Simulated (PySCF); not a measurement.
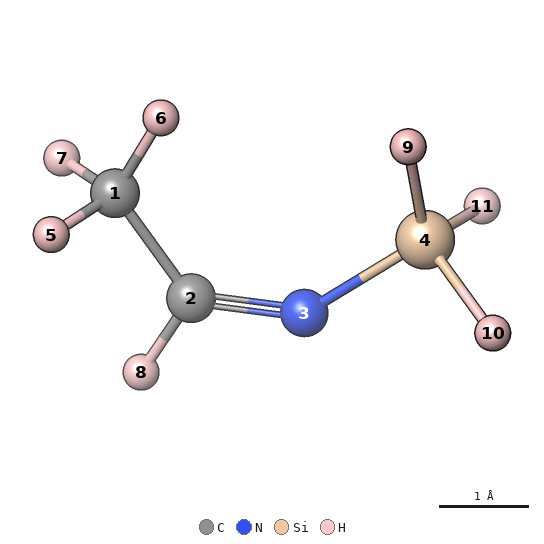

Orthographic view. Atoms fade into the background with distance from the viewer. Geometry: a distorted geometry made from a computed GFN2-xTB structure, not a minimum.

Write a MOL file (V2000) with the atoms in numerical order, bonds sorted by atom number with the orders drawn, and coordinates in the frame of the picture: x right, y up, z towards the viewer, origin at the mean position.

```
C2H7NSi
                    3D

 11 10  0  0  0  0  0  0  0  0999 V2000
   -1.6100    0.5000   -0.0400 C   0  0  0  0  0  0  0  0  0  0  0  0
   -0.7500   -0.6800   -0.4500 C   0  0  0  0  0  0  0  0  0  0  0  0
    0.5300   -0.8500   -0.4100 N   0  0  0  0  0  0  0  0  0  0  0  0
    1.8900   -0.0300    0.2400 Si  0  0  0  0  0  4  0  0  0  0  0  0
   -2.3300    0.0300    0.5800 H   0  0  0  0  0  0  0  0  0  0  0  0
   -1.0900    1.3500    0.5300 H   0  0  0  0  0  0  0  0  0  0  0  0
   -2.2100    0.9000   -0.8700 H   0  0  0  0  0  0  0  0  0  0  0  0
   -1.3100   -1.5200   -0.9300 H   0  0  0  0  0  0  0  0  0  0  0  0
    1.7000    1.0200    1.3200 H   0  0  0  0  0  0  0  0  0  0  0  0
    2.6500   -1.0800    1.0800 H   0  0  0  0  0  0  0  0  0  0  0  0
    2.5300    0.3600   -1.0400 H   0  0  0  0  0  0  0  0  0  0  0  0
  1  2  1  0
  1  5  1  0
  1  6  1  0
  1  7  1  0
  2  3  2  0
  2  8  1  0
  3  4  1  0
  4  9  1  0
  4 10  1  0
  4 11  1  0
M  END
```

Cost: the PBE0/pcSseg-1 NMR shielding run behind this (11 atoms in its input) took 9.4 s of wall time on one thread of Intel Xeon Platinum 8488C, with a peak memory of 0.5 GiB. The host was shared, so the time is rough.
